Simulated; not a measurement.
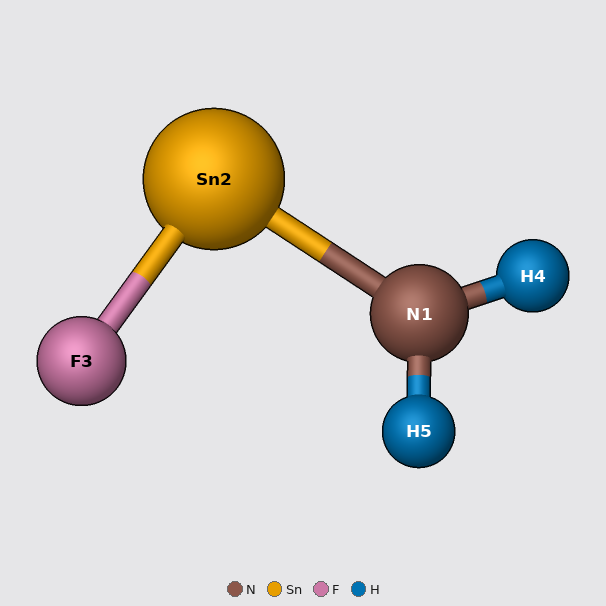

Computed geometry: PBE0-D4/def2-TZVP optimisation. No frequency run is at hand to confirm it as a minimum.

> How are the neighbours of atom 1 arranged?

N1 has 3 neighbours (Sn2 at 2.00, H4 at 1.01, H5 at 1.01 Å); the arrangement is trigonal planar.

> Describe the coordination of atom 2.

Sn2 has 2 neighbours (N1 at 2.00, F3 at 1.95 Å); the arrangement is bent.

The PBE0-D4/def2-TZVP relaxation behind this (5 atoms in its input) took 26 s on 2 threads (processor not recorded). The program was a development build.
